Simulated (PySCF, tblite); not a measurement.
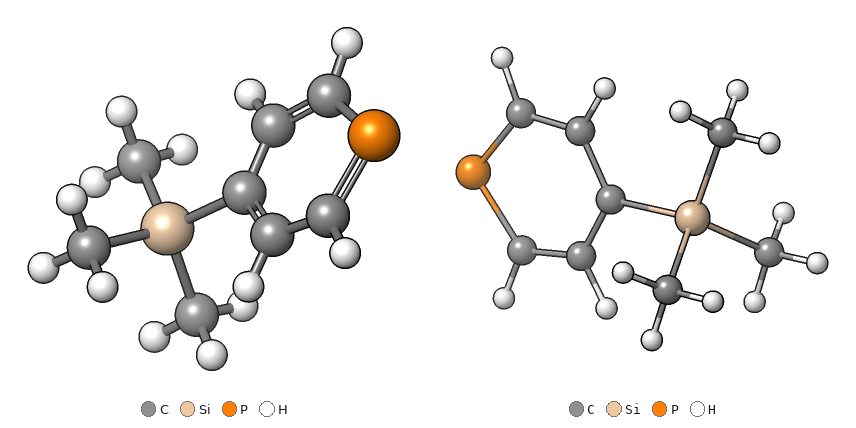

Both panels show the same species.

The computed structure is the end point of a GFN2-xTB optimisation. A GFN2-xTB frequency run at this geometry shows a minimum.

Question: Which formula does it have?

Answer: C8H13PSi, 23 atoms: 8 carbon, 13 hydrogen, 1 phosphorus and 1 silicon.

Question: What is the point group of this geometry?

Answer: Cs.

The parts below concern this one geometry. Atoms keep their numbers from picture to picture.

## Shape

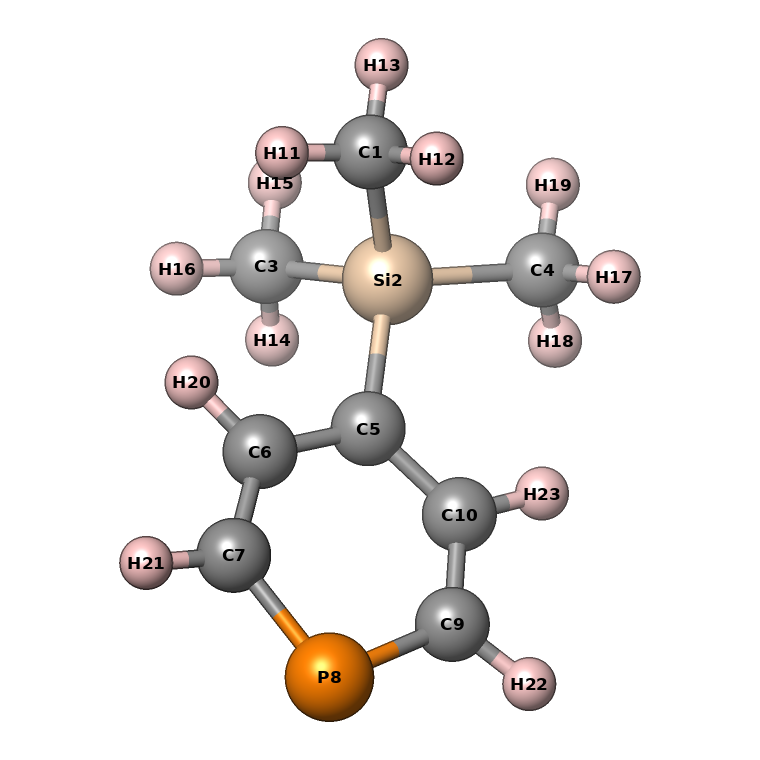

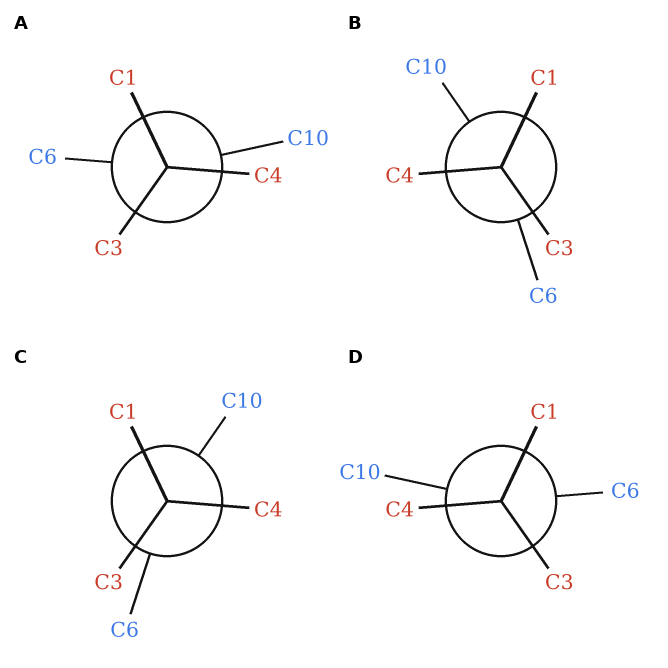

Distant atoms are faded towards the background colour. Bonds that would overlap in a projection are set slightly apart. A GFN2-xTB frequency run at this geometry shows a minimum.

Question: Which Newman projection shows the view along Si2–C5, with Si2 in front?

Answer: D. The torsion angle C1–Si2–C5–C6 is 60°, synclinal (gauche).

## Electronic properties

A GFN2-xTB frequency run at this geometry shows a minimum. Method: PBE0/pcSseg-1, gas phase (PySCF 2.14.0).

Question: What is the HOMO energy (Kohn–Sham orbital)?

Answer: −7.05 eV.

Question: Give the HOMO–LUMO gap at this level.

Answer: 5.48 eV.

Question: Give the dipole moment at this level.

Answer: 1.98 D.

## Charges

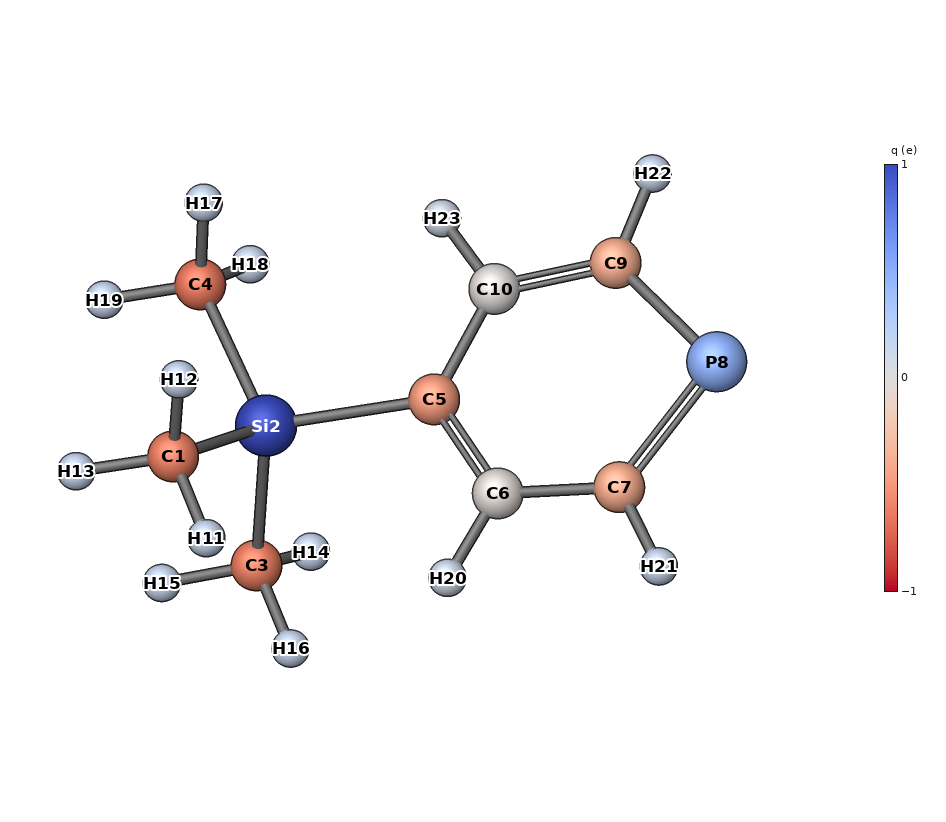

Atoms are coloured by their Mulliken charges. A GFN2-xTB frequency run at this geometry shows a minimum. Properties computed with PBE0/pcSseg-1, gas phase (PySCF 2.14.0).

Question: Which atom carries the highest charge (most positive or least negative)?

Answer: Si2 (1.00 e).

Question: And the lowest?

Answer: C4 (−0.64 e).

List the Mulliken charges.

```csv
atom,value (e)
C1,−0.60
Si2,1.00
C3,−0.60
C4,−0.64
C5,−0.47
C6,−0.03
C7,−0.38
P8,0.46
C9,−0.38
C10,−0.02
H11,0.13
H12,0.14
H13,0.13
H14,0.14
H15,0.13
H16,0.13
H17,0.14
H18,0.14
H19,0.14
H20,0.09
H21,0.13
H22,0.13
H23,0.09
```

## NMR shielding

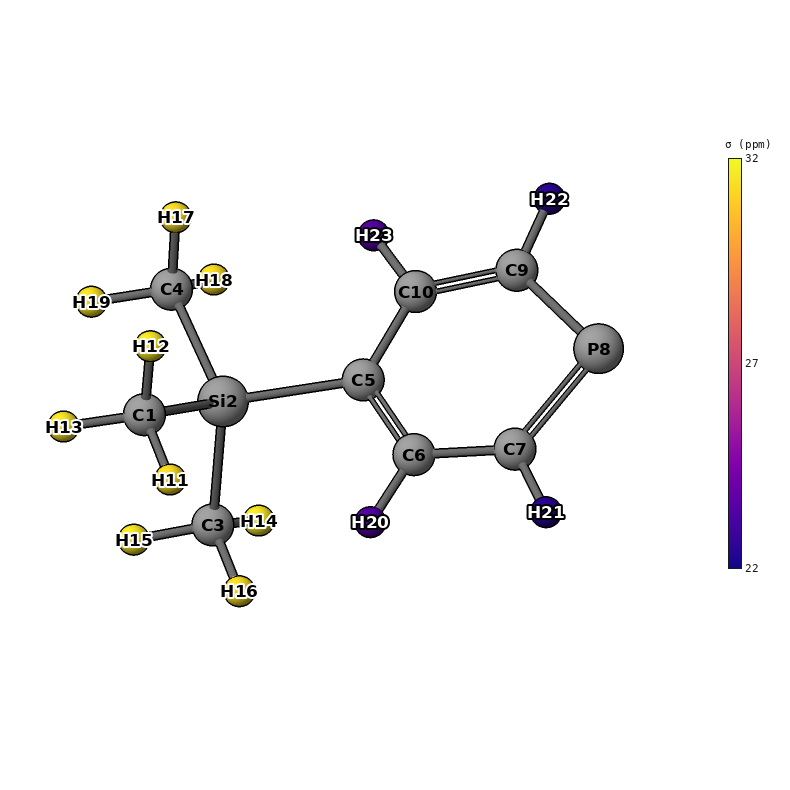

Atoms are coloured by their isotropic NMR shieldings (H only, the others grey). A GFN2-xTB frequency run at this geometry shows a minimum. Properties computed with GIAO PBE0/pcSseg-1 NMR shielding, non-relativistic, gas phase (PySCF 2.14.0).

Question: Which H atom is the most shielded (lowest chemical shift)?

Answer: H12, H14 (31.55 to 31.56 ppm).

Question: Which H atom is the least shielded (highest chemical shift)?

Answer: H21 (22.49 ppm).

Question: How wide is the range of H shifts?

Answer: 9.07 ppm.

Give the isotropic NMR shieldings of the H atoms atom by atom.

| atom | σ (ppm) |
| --- | --- |
| H11 | 31.32 |
| H12 | 31.55 |
| H13 | 31.53 |
| H14 | 31.56 |
| H15 | 31.53 |
| H16 | 31.33 |
| H17 | 31.31 |
| H18 | 31.31 |
| H19 | 31.45 |
| H20 | 23.45 |
| H21 | 22.49 |
| H22 | 22.52 |
| H23 | 23.52 |

## Ring current

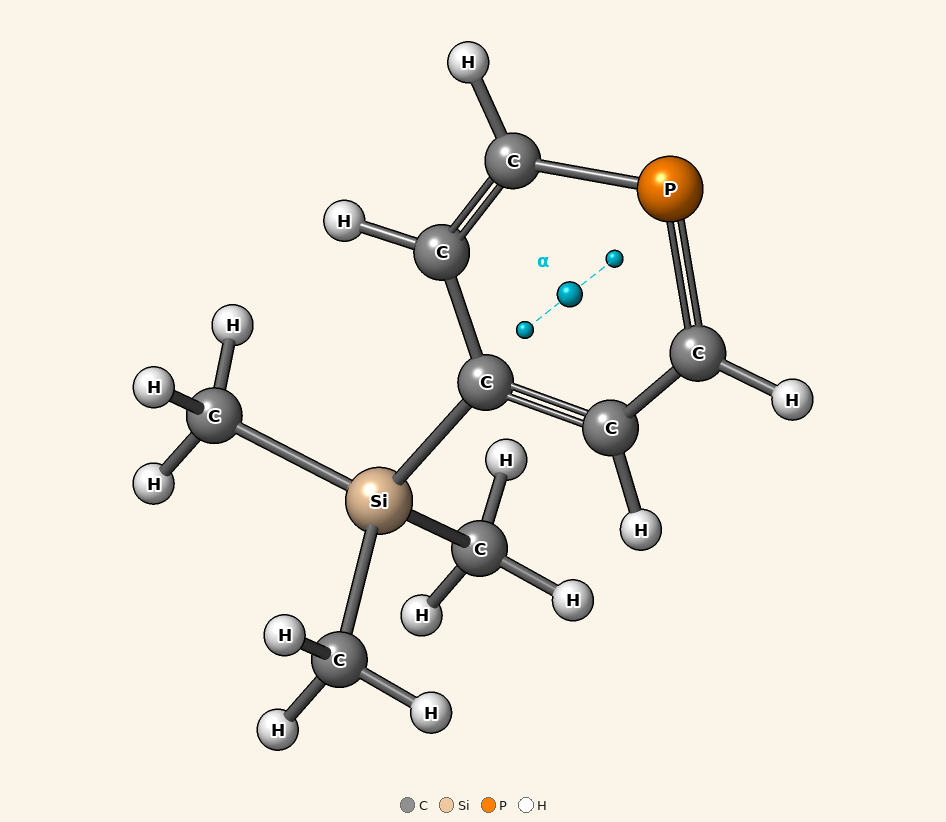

The small points mark where nucleus-independent chemical shifts (NICS) were computed: at the centre of each lettered ring and 1 Å above and below it. A GFN2-xTB frequency run at this geometry shows a minimum. Level of theory: GIAO PBE0/pcSseg-1 NMR shielding, non-relativistic, gas phase (PySCF 2.14.0).

Give NICS(0), NICS(1) and the out-of-plane component NICS(1)zz for each ring (means of the two sides).

```
ring  members  NICS(0)  NICS(1)  NICS(1)zz
   α      C5P     −6.7    −10.5      −26.2
```

Values in ppm.

Question: What do the values say about the ring currents?

Answer: Ring α: diatropic, as in an aromatic ring. NICS is one index among several.

Mulliken values depend strongly on the basis set and can even reverse the polarity of a bond. The geometry is semi-empirical. Around P, Si such bond lengths and angles can be off by a tenth of an ångström or more and by several degrees, and values that hang on the shape move with them.

Run time: one of the runs behind this, the PBE0/pcSseg-1 NMR shielding run (23 atoms in its input), took 2.7 min on one thread (processor not recorded).
